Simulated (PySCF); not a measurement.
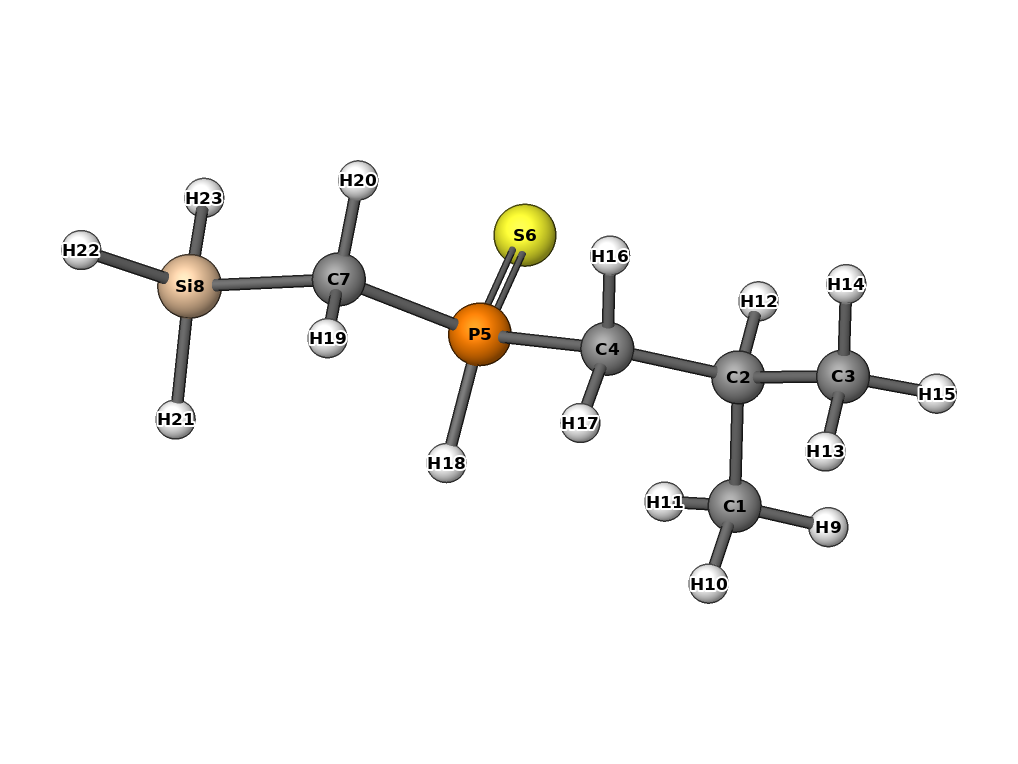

The questions are on Mulliken charges. Computed geometry: GFN2-xTB optimisation. No frequency run is at hand to confirm it as a minimum. Properties computed with PBE0/pcSseg-1, gas phase (PySCF 2.14.0).

List the Mulliken charges.

```json
{"atom": "C1", "value (e)": "−0.23"}
{"atom": "C2", "value (e)": "−0.38"}
{"atom": "C3", "value (e)": "−0.20"}
{"atom": "C4", "value (e)": "−0.38"}
{"atom": "P5", "value (e)": "0.37"}
{"atom": "S6", "value (e)": "−0.38"}
{"atom": "C7", "value (e)": "−0.72"}
{"atom": "Si8", "value (e)": "0.53"}
{"atom": "H9", "value (e)": "0.12"}
{"atom": "H10", "value (e)": "0.10"}
{"atom": "H11", "value (e)": "0.14"}
{"atom": "H12", "value (e)": "0.15"}
{"atom": "H13", "value (e)": "0.10"}
{"atom": "H14", "value (e)": "0.11"}
{"atom": "H15", "value (e)": "0.12"}
{"atom": "H16", "value (e)": "0.16"}
{"atom": "H17", "value (e)": "0.14"}
{"atom": "H18", "value (e)": "0.08"}
{"atom": "H19", "value (e)": "0.17"}
{"atom": "H20", "value (e)": "0.19"}
{"atom": "H21", "value (e)": "−0.08"}
{"atom": "H22", "value (e)": "−0.08"}
{"atom": "H23", "value (e)": "−0.04"}
```

Mulliken values depend strongly on the basis set and can even reverse the polarity of a bond. The geometry is semi-empirical. Around P, Si such bond lengths and angles can be off by a tenth of an ångström or more and by several degrees, and values that hang on the shape move with them.

Timing: the PBE0/pcSseg-1 NMR shielding run behind this (23 atoms in its input) took 58 s on one thread of Arm Neoverse V1, with a peak memory of 1.1 GiB. The host was shared, so the time is rough.
